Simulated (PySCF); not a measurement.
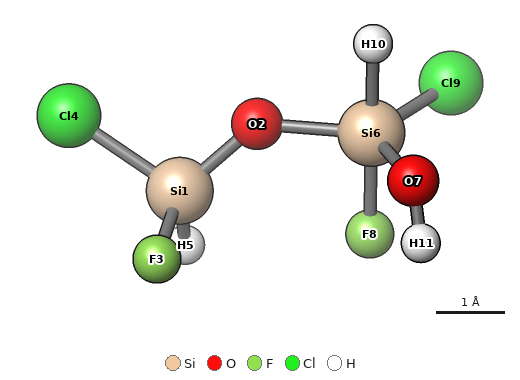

The structure as given in the input (ball-and-stick view, seen at a tilt; atoms are numbered from 1 in the order of the input).

## Run report: Si2H3Cl2O2F2 (charge −1), geometry relaxation (part 1 of 2)

System: Si2H3Cl2O2F2, charge −1.
Method: PBE0-D3(BJ)/def2-SVP geometry optimisation, gas phase (PySCF 2.14.0).

### The program's output
```
step   0  E = -1850.09418401  max force = 0.036498
step   1  E = -1850.10491337  max force = 0.007398
step   2  E = -1850.10588561  max force = 0.005214
step   3  E = -1850.10695144  max force = 0.018147
step   4  E = -1850.10791836  max force = 0.012208
step   5  E = -1850.10738735  max force = 0.008625
step   6  E = -1850.10903395  max force = 0.004887
step   7  E = -1850.11008560  max force = 0.006450
step   8  E = -1850.11013754  max force = 0.010853
step   9  E = -1850.11114929  max force = 0.008548
step  10  E = -1850.11183898  max force = 0.009617
step  11  E = -1850.11211793  max force = 0.017046
step  12  E = -1850.11251079  max force = 0.009571
step  13  E = -1850.11329151  max force = 0.007820
step  14  E = -1850.11390846  max force = 0.007111
step  15  E = -1850.11441353  max force = 0.008398
step  16  E = -1850.11511358  max force = 0.006506
step  17  E = -1850.11665066  max force = 0.012856
step  18  E = -1850.11882910  max force = 0.020548
step  19  E = -1850.11783893  max force = 0.019301
step  20  E = -1850.12009568  max force = 0.009516
step  21  E = -1850.12121695  max force = 0.005558
step  22  E = -1850.12192133  max force = 0.005523
step  23  E = -1850.12248081  max force = 0.009019
step  24  E = -1850.12302097  max force = 0.003197
step  25  E = -1850.12287322  max force = 0.011062
step  26  E = -1850.12368365  max force = 0.001668
step  27  E = -1850.12381290  max force = 0.002212
step  28  E = -1850.12389176  max force = 0.001601
step  29  E = -1850.12392546  max force = 0.000855
step  30  E = -1850.12394088  max force = 0.000680
step  31  E = -1850.12394477  max force = 0.000557
step  32  E = -1850.12394517  max force = 0.000577
step  33  E = -1850.12395156  max force = 0.000736
step  34  E = -1850.12396211  max force = 0.000389
optimisation converged
```

### Trajectory as extended XYZ (Å, eV, eV/Å), 35 frames, from step=0 to step=34
```
11
Properties=species:S:1:pos:R:3:forces:R:3 step=0 energy=-50343.62701
Si   -1.0525   -0.8011   -1.2141    0.4635   0.6581  -0.9841
O    -0.8646    0.0296    0.0987    0.1070   0.6339   0.9453
F    -0.4849   -2.2748   -1.1243    0.7838  -1.5650   0.1666
Cl   -3.0268   -1.0679   -1.4018   -1.8768  -0.2714  -0.3595
H    -0.5659   -0.2760   -2.4816    0.1767   0.2684  -0.3901
Si    0.4767    0.7551    0.8894   -0.0938   0.0101   0.2145
O     1.5526   -0.2066    1.7149   -0.3414  -0.1804   1.3854
F     1.4066    0.6259   -0.5469   -0.1154  -0.3535  -0.1412
Cl    0.6663    2.8543    0.7198    0.0711   0.9437  -0.0754
H    -0.3425    0.8944    2.1321   -0.1790   0.1954   0.2556
H     2.2677   -0.5613    1.2242    1.0044  -0.3392  -1.0170
11
Properties=species:S:1:pos:R:3:forces:R:3 step=1 energy=-50343.91898
Si   -1.0871   -0.8001   -1.2325   -0.0906  -0.0304  -0.0223
O    -0.8967    0.0122    0.1317   -0.0438   0.1078   0.3796
F    -0.4505   -2.2937   -1.1507   -0.0367   0.0258  -0.0277
Cl   -3.1470   -1.1355   -1.5181    0.3167   0.0228   0.0412
H    -0.6135   -0.2068   -2.4976    0.0037   0.0389  -0.0173
Si    0.4913    0.7378    0.9513   -0.0441   0.0457  -0.2497
O     1.6216   -0.2217    1.7852   -0.0875   0.0788  -0.0069
F     1.3529    0.4920   -0.5090    0.1277   0.0144  -0.0890
Cl    0.7788    2.9167    0.6925   -0.0022  -0.3804  -0.0029
H    -0.3260    0.9849    2.1804   -0.0424   0.0055   0.0487
H     2.3034   -0.5212    1.1729   -0.1008   0.0712  -0.0537
11
Properties=species:S:1:pos:R:3:forces:R:3 step=2 energy=-50343.94543
Si   -1.0823   -0.7792   -1.2099    0.0369  -0.0963  -0.2681
O    -0.9262    0.0119    0.1704    0.0792   0.1022   0.2429
F    -0.3822   -2.2451   -1.1700   -0.0233   0.0032  -0.0045
Cl   -3.1148   -1.2035   -1.5030    0.1630   0.0252   0.0390
H    -0.6386   -0.1283   -2.4595   -0.0113   0.0246   0.0170
Si    0.4774    0.7289    0.9469    0.0251   0.2362  -0.0153
O     1.5956   -0.2295    1.7863   -0.0697  -0.0266   0.1100
F     1.3664    0.4638   -0.4984   -0.1368  -0.2178  -0.2248
Cl    0.8171    2.8739    0.6140   -0.0798  -0.1335   0.0906
H    -0.3383    1.0118    2.1741    0.0302   0.0557   0.0539
H     2.2532   -0.5405    1.1552   -0.0137   0.0270  -0.0406
11
Properties=species:S:1:pos:R:3:forces:R:3 step=3 energy=-50343.97443
Si   -1.0219   -0.7039   -1.1397    0.9332   0.1368  -0.7670
O    -1.0002    0.0142    0.2904   -0.7667   0.0680   0.6267
F    -0.1467   -2.0694   -1.1962   -0.0937  -0.1864   0.0372
Cl   -2.9441   -1.3713   -1.5113   -0.4214  -0.1260   0.0001
H    -0.6534    0.1074   -2.3227   -0.2048  -0.0631   0.0161
Si    0.4329    0.7142    0.9448   -0.5228   0.4047   0.6475
O     1.5210   -0.2518    1.7835    0.2191  -0.0569  -0.0779
F     1.1516    0.2508   -0.5616    0.5023  -0.1928  -0.3338
Cl    0.8870    2.7496    0.4177    0.0759   0.2665  -0.0338
H    -0.2699    1.1519    2.2102   -0.0101   0.0158  -0.0958
H     2.0711   -0.6271    1.0909    0.2890  -0.2666  -0.0194
11
Properties=species:S:1:pos:R:3:forces:R:3 step=4 energy=-50344.00074
Si   -1.0158   -0.7048   -1.1581    0.5761  -0.0169  -0.3217
O    -1.0046    0.0145    0.2808   -0.2871   0.1326   0.2175
F    -0.1699   -2.0901   -1.2093   -0.0409  -0.0326  -0.0038
Cl   -2.9561   -1.3624   -1.4919   -0.3341  -0.0866  -0.0328
H    -0.6858    0.0955   -2.3557   -0.0268  -0.0173   0.0308
Si    0.4289    0.7236    0.9488   -0.1098  -0.0493   0.5403
O     1.5399   -0.2443    1.7700    0.0942  -0.0004   0.3527
F     1.2226    0.2098   -0.5141   -0.0421   0.1868  -0.6278
Cl    0.8619    2.7791    0.4520    0.0875   0.0284  -0.1870
H    -0.3003    1.1667    2.1945    0.0668  -0.0976  -0.0215
H     2.1066   -0.6233    1.0891    0.0161  -0.0470   0.0533
11
Properties=species:S:1:pos:R:3:forces:R:3 step=5 energy=-50343.98630
Si   -1.0086   -0.7273   -1.1951   -0.1784   0.0912   0.2957
O    -1.0016   -0.0029    0.2568    0.3551  -0.0750  -0.0256
F    -0.2754   -2.1782   -1.2225    0.1485   0.1633  -0.0093
Cl   -3.0106   -1.2722   -1.4997   -0.0704  -0.0202  -0.0597
H    -0.6806    0.0357   -2.4097    0.1448  -0.0043  -0.0127
Si    0.4371    0.7103    0.9620    0.1099   0.0941  -0.1945
O     1.5858   -0.2131    1.8166   -0.0981   0.0263  -0.4355
F     1.2293    0.3360   -0.5655   -0.1853  -0.4435   0.2411
Cl    0.8413    2.7902    0.4581   -0.0599   0.0203   0.1494
H    -0.3007    1.0927    2.2128   -0.0085   0.0156   0.0019
H     2.2112   -0.6067    1.1922   -0.1576   0.1322   0.0492
11
Properties=species:S:1:pos:R:3:forces:R:3 step=6 energy=-50344.03110
Si   -0.9974   -0.7131   -1.1702    0.0599   0.0935   0.0417
O    -1.0195    0.0057    0.2812    0.1015  -0.0029   0.1176
F    -0.2311   -2.1458   -1.1902    0.0800   0.0709   0.0004
Cl   -2.9816   -1.2904   -1.5231   -0.0829  -0.0286  -0.0299
H    -0.6496    0.0614   -2.3732    0.0419  -0.0135  -0.0231
Si    0.4255    0.7127    0.9594   -0.0092   0.0739   0.0076
O     1.5724   -0.2278    1.7845   -0.0493   0.0389  -0.2292
F     1.1790    0.2878   -0.5732   -0.0444  -0.2513   0.0513
Cl    0.8436    2.7847    0.4500   -0.0087  -0.0430   0.0477
H    -0.2842    1.1160    2.2206   -0.0060  -0.0056   0.0064
H     2.1704   -0.6267    1.1402   -0.0828   0.0677   0.0095
11
Properties=species:S:1:pos:R:3:forces:R:3 step=7 energy=-50344.05972
Si   -0.9726   -0.6844   -1.1386    0.3317   0.0898  -0.1568
O    -1.0545    0.0173    0.3216   -0.0833   0.0629   0.1712
F    -0.1627   -2.0925   -1.1497   -0.0213  -0.0603  -0.0054
Cl   -2.9299   -1.3184   -1.5492   -0.1031  -0.0417  -0.0049
H    -0.6191    0.1083   -2.3287   -0.0942  -0.0122  -0.0533
Si    0.4038    0.7104    0.9604   -0.1331   0.1039   0.2751
O     1.5546   -0.2454    1.7474    0.0190   0.0353  -0.0557
F     1.1028    0.2202   -0.5861    0.0853  -0.0922  -0.1409
Cl    0.8526    2.7595    0.4146    0.0216  -0.0683  -0.0250
H    -0.2612    1.1461    2.2360   -0.0006  -0.0198   0.0060
H     2.1135   -0.6565    1.0783   -0.0221   0.0026  -0.0102
11
Properties=species:S:1:pos:R:3:forces:R:3 step=8 energy=-50344.06113
Si   -0.9292   -0.6328   -1.1232    0.5581  -0.0362  -0.0804
O    -1.0863    0.0186    0.3641   -0.0957   0.1801   0.1374
F    -0.0554   -2.0019   -1.1729   -0.2135  -0.3415  -0.1019
Cl   -2.8463   -1.3877   -1.5312   -0.2034  -0.0744  -0.0339
H    -0.6767    0.2039   -2.3095   -0.0778   0.0344  -0.0360
Si    0.3779    0.7041    0.9741   -0.2415   0.0829   0.5103
O     1.5305   -0.2526    1.7479    0.0410   0.0491   0.0174
F     1.0308    0.1146   -0.5791    0.1800   0.1730  -0.3661
Cl    0.8842    2.6943    0.3210    0.0231   0.0029  -0.0280
H    -0.2473    1.2022    2.2483    0.0127  -0.0268  -0.0180
H     2.0452   -0.6982    1.0665    0.0170  -0.0435  -0.0008
11
Properties=species:S:1:pos:R:3:forces:R:3 step=9 energy=-50344.08866
Si   -0.9131   -0.6537   -1.1220    0.3193   0.1138  -0.0647
O    -1.0771    0.0133    0.3617   -0.0462   0.0997   0.1175
F    -0.1185   -2.0721   -1.1624   -0.0031  -0.0794   0.0015
Cl   -2.8620   -1.3265   -1.5484   -0.1872  -0.0600  -0.0309
H    -0.6263    0.1652   -2.3143   -0.0663  -0.0151  -0.0293
Si    0.3756    0.7105    0.9857   -0.2617   0.0624   0.3822
O     1.5475   -0.2437    1.7305    0.0341   0.0473   0.0860
F     1.0321    0.1474   -0.5823    0.1615  -0.0869  -0.4396
Cl    0.8613    2.7128    0.3541    0.0133  -0.0149  -0.0092
H    -0.2519    1.1819    2.2677    0.0137  -0.0310  -0.0129
H     2.0597   -0.6706    1.0356    0.0226  -0.0358  -0.0006
11
Properties=species:S:1:pos:R:3:forces:R:3 step=10 energy=-50344.10743
Si   -0.8767   -0.6438   -1.1146    0.1281   0.1053  -0.1158
O    -1.0899    0.0108    0.3786    0.1525   0.0440   0.0096
F    -0.1341   -2.0925   -1.1626    0.0496  -0.0133   0.0388
Cl   -2.8430   -1.2894   -1.5620   -0.1593  -0.0496  -0.0265
H    -0.6069    0.1749   -2.3120   -0.0714  -0.0258  -0.0389
Si    0.3608    0.7023    0.9961   -0.3046   0.1730   0.4945
O     1.5631   -0.2230    1.7264    0.0018   0.0194  -0.0484
F     0.9991    0.1134   -0.6033    0.1314  -0.1336  -0.2887
Cl    0.8393    2.6946    0.3473    0.0307  -0.0512  -0.0549
H    -0.2506    1.1746    2.2830    0.0020  -0.0302   0.0228
H     2.0660   -0.6575    1.0292    0.0391  -0.0379   0.0074
11
Properties=species:S:1:pos:R:3:forces:R:3 step=11 energy=-50344.11502
Si   -0.7555   -0.5991   -1.1192   -0.8765  -0.3000  -0.0414
O    -1.0981    0.0139    0.4025    0.3623   0.1029  -0.0236
F    -0.1287   -2.1093   -1.2017    0.1681   0.0959   0.0510
Cl   -2.7766   -1.2416   -1.5477   -0.0590   0.0010  -0.0409
H    -0.6298    0.2009   -2.3569    0.1055   0.0351   0.0101
Si    0.3111    0.7032    1.0582   -0.4441   0.2066   0.6464
O     1.5748   -0.1807    1.7232   -0.0835  -0.0236  -0.1706
F     0.9145    0.0156   -0.6309    0.8069  -0.0780  -0.4892
Cl    0.8383    2.6268    0.3055    0.0028  -0.0600  -0.0159
H    -0.2699    1.1787    2.3508    0.0059   0.0156   0.0467
H     2.0472   -0.6439    1.0223    0.0116   0.0046   0.0273
11
Properties=species:S:1:pos:R:3:forces:R:3 step=12 energy=-50344.12571
Si   -0.7791   -0.6106   -1.1396   -0.4360  -0.1682   0.3434
O    -1.0835    0.0116    0.3858    0.4922  -0.0013  -0.3009
F    -0.1503   -2.1201   -1.2219    0.1924   0.2773   0.0577
Cl   -2.8126   -1.2438   -1.5354    0.0576   0.0381  -0.0319
H    -0.6633    0.1849   -2.3814    0.2518   0.0366   0.1113
Si    0.3182    0.7023    1.0602   -0.1096   0.0954   0.2537
O     1.5819   -0.1686    1.7432   -0.1234  -0.0455  -0.0220
F     0.9969    0.0336   -0.6194   -0.2783  -0.2824  -0.4604
Cl    0.8407    2.6332    0.3221   -0.0352  -0.0088   0.0124
H    -0.2950    1.1646    2.3430    0.0148   0.0153   0.0521
H     2.0735   -0.6226    1.0495   -0.0262   0.0434  -0.0153
11
Properties=species:S:1:pos:R:3:forces:R:3 step=13 energy=-50344.14696
Si   -0.7754   -0.6067   -1.1288   -0.4021  -0.1730   0.1504
O    -1.0871    0.0142    0.3931    0.3765   0.0394  -0.2013
F    -0.1298   -2.1083   -1.2057    0.1161   0.1577   0.0428
Cl   -2.8011   -1.2514   -1.5432    0.0598   0.0286  -0.0075
H    -0.6490    0.1928   -2.3667    0.1592   0.0328   0.0676
Si    0.3151    0.7061    1.0589   -0.1631   0.1032   0.3584
O     1.5716   -0.1811    1.7315   -0.0903  -0.0261  -0.0496
F     0.9715    0.0313   -0.6314   -0.0282  -0.1797  -0.3955
Cl    0.8435    2.6341    0.3180   -0.0260  -0.0333   0.0076
H    -0.2851    1.1721    2.3470    0.0140   0.0205   0.0386
H     2.0532   -0.6386    1.0333   -0.0158   0.0297  -0.0115
11
Properties=species:S:1:pos:R:3:forces:R:3 step=14 energy=-50344.16374
Si   -0.7729   -0.6068   -1.1180   -0.2558  -0.0975  -0.0253
O    -1.0848    0.0212    0.3981    0.1803   0.0650  -0.1173
F    -0.1060   -2.0986   -1.1778    0.0287   0.0365   0.0315
Cl   -2.7908   -1.2626   -1.5488    0.0875   0.0240   0.0265
H    -0.6253    0.1936   -2.3523    0.0181   0.0138   0.0012
Si    0.3103    0.7168    1.0620   -0.1563   0.0507   0.3657
O     1.5509   -0.2047    1.7108   -0.0235   0.0013  -0.0139
F     0.9551    0.0442   -0.6524    0.1351  -0.0994  -0.2736
Cl    0.8516    2.6405    0.3261   -0.0212  -0.0366   0.0123
H    -0.2774    1.1808    2.3580    0.0210   0.0209   0.0085
H     2.0167   -0.6598    1.0004   -0.0139   0.0214  -0.0154
11
Properties=species:S:1:pos:R:3:forces:R:3 step=15 energy=-50344.17749
Si   -0.7477   -0.5949   -1.1232   -0.2966  -0.1498  -0.1031
O    -1.0766    0.0498    0.3870   -0.0358   0.0476  -0.0523
F    -0.0834   -2.0899   -1.1527   -0.0480  -0.0683   0.0067
Cl   -2.7738   -1.2716   -1.5371    0.1462   0.0445   0.0428
H    -0.6213    0.1816   -2.3765   -0.0455   0.0142  -0.0186
Si    0.2964    0.7263    1.0828   -0.1747   0.1095   0.4260
O     1.5271   -0.2215    1.6993    0.0274  -0.0145  -0.0798
F     0.9364    0.0405   -0.6936    0.4318   0.0303  -0.1779
Cl    0.8734    2.6357    0.3589   -0.0042  -0.0339  -0.0149
H    -0.2795    1.1794    2.3866   -0.0038   0.0212  -0.0019
H     1.9762   -0.6708    0.9746    0.0029  -0.0008  -0.0270
11
Properties=species:S:1:pos:R:3:forces:R:3 step=16 energy=-50344.19654
Si   -0.7351   -0.5988   -1.1226    0.0621   0.0972  -0.1493
O    -1.0652    0.0898    0.3680   -0.2481  -0.0124  -0.0542
F    -0.0738   -2.0946   -1.0855   -0.0549  -0.0498   0.0254
Cl   -2.7640   -1.2728   -1.5308    0.1786   0.0427   0.0609
H    -0.5819    0.1413   -2.3956   -0.1732  -0.0300  -0.0687
Si    0.2820    0.7428    1.1077   -0.0482   0.0822   0.3346
O     1.4912   -0.2610    1.6586    0.0926   0.0045   0.0548
F     0.9538    0.0794   -0.7385    0.1819  -0.1355  -0.1017
Cl    0.8973    2.6454    0.4239   -0.0026   0.0210  -0.0174
H    -0.2898    1.1684    2.4234    0.0036  -0.0072  -0.0359
H     1.9128   -0.6755    0.8973    0.0082  -0.0126  -0.0484
11
Properties=species:S:1:pos:R:3:forces:R:3 step=17 energy=-50344.23836
Si   -0.6711   -0.5805   -1.1299   -0.1591   0.0102  -0.2630
O    -1.0486    0.1474    0.3442   -0.3000  -0.0692  -0.2029
F    -0.0558   -2.0953   -1.0235   -0.0436  -0.0499   0.0268
Cl   -2.7212   -1.2590   -1.5028    0.1516   0.0297   0.0415
H    -0.5664    0.1008   -2.4431   -0.1719  -0.0216  -0.0574
Si    0.2440    0.7587    1.1638    0.0251   0.1714   0.6611
O     1.4463   -0.2885    1.6160    0.1418  -0.0044   0.1258
F     0.9730    0.0676   -0.8128    0.3075  -0.1458  -0.1795
Cl    0.9243    2.6242    0.4945    0.0222   0.1377  -0.0530
H    -0.3210    1.1504    2.4899   -0.0020  -0.0260  -0.0498
H     1.8238   -0.6613    0.8097    0.0283  -0.0321  -0.0497
11
Properties=species:S:1:pos:R:3:forces:R:3 step=18 energy=-50344.29764
Si   -0.5819   -0.5516   -1.1614   -0.6979  -0.3573  -0.1519
O    -1.0091    0.2184    0.2998   -0.1536  -0.2083  -0.6020
F    -0.0609   -2.0975   -0.9707    0.0204  -0.0643  -0.0090
Cl   -2.6700   -1.2092   -1.4454   -0.0270  -0.0134  -0.0702
H    -0.5847    0.0461   -2.5234    0.0588   0.0723   0.0697
Si    0.1894    0.7619    1.2473    0.1415   0.3256   1.0566
O     1.4097   -0.2906    1.5903    0.1420  -0.1031   0.0985
F     1.0495   -0.0050   -0.9255    0.3355   0.0212  -0.1954
Cl    0.9333    2.5788    0.5888    0.1284   0.4667  -0.1201
H    -0.3922    1.1050    2.5737   -0.0329  -0.0564  -0.0269
H     1.7441   -0.5920    0.7326    0.0847  -0.0830  -0.0494
11
Properties=species:S:1:pos:R:3:forces:R:3 step=19 energy=-50344.27070
Si   -0.6087   -0.5583   -1.1980    0.3460  -0.2173   0.3792
O    -1.0018    0.2323    0.2616    0.4105  -0.2416  -0.3946
F    -0.1240   -2.1130   -0.9822    0.0584   0.0477  -0.0718
Cl   -2.7044   -1.1722   -1.4500   -0.1282  -0.0169  -0.1060
H    -0.6320    0.0184   -2.5679    0.3239   0.1327   0.1632
Si    0.1938    0.7392    1.2568    0.0522   0.4811   0.5905
O     1.4628   -0.2462    1.6438   -0.1084  -0.1194  -0.2296
F     1.1269   -0.0563   -0.9388   -0.9925  -0.2147  -0.2306
Cl    0.9077    2.5902    0.6226    0.0783   0.2919  -0.0812
H    -0.4278    1.0593    2.5661   -0.0675  -0.0809   0.0270
H     1.8350   -0.5287    0.7920    0.0274  -0.0627  -0.0461
```

Cost: the PBE0-D3(BJ)/def2-SVP geometry optimisation behind this (11 atoms in its input) took 9.7 min of wall time on one thread of Arm Neoverse V1, with a peak memory of 0.72 GiB. The host was shared with other jobs, which can slow a run.
